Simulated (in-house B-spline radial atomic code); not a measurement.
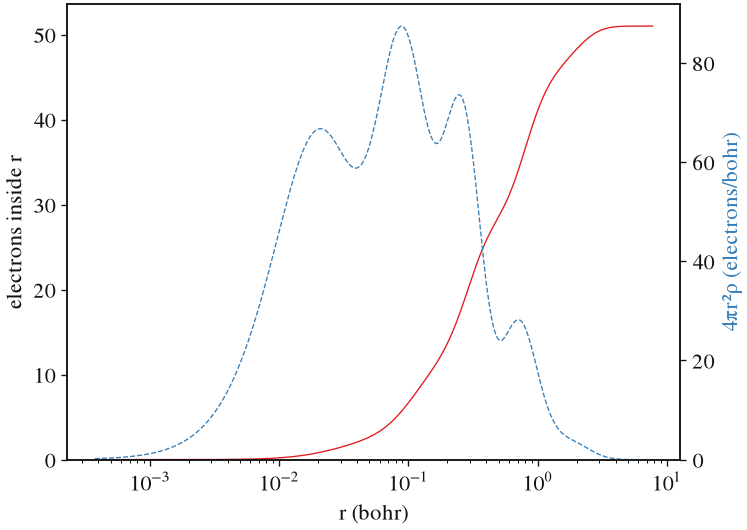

System: the I²⁺ ion, configuration [Kr] 4d10 5s2 5p3 (high spin). Level of theory: non-relativistic LDA (Slater, VWN5), spin-polarised, spherical fractional occupations, point nucleus, basis-set limit. Computed with an in-house B-spline radial code.

The plot shows the number of electrons inside radius r (solid) and the radial density 4πr²ρ (dashed).

Q: Read the plot.

Answer: The count levels off at 51 electrons. Half of them lie within 0.393 bohr, 90 % within 1.47 bohr and 99 % within 3.06 bohr. The radial density has minima at 0.039, 0.17 and 0.52 bohr, where the count stands at 2.0, 11.4 and 29.0; these part the shells that the density resolves.

Timing: the calculation behind this took 0.26 s of wall time on one thread (processor not recorded).
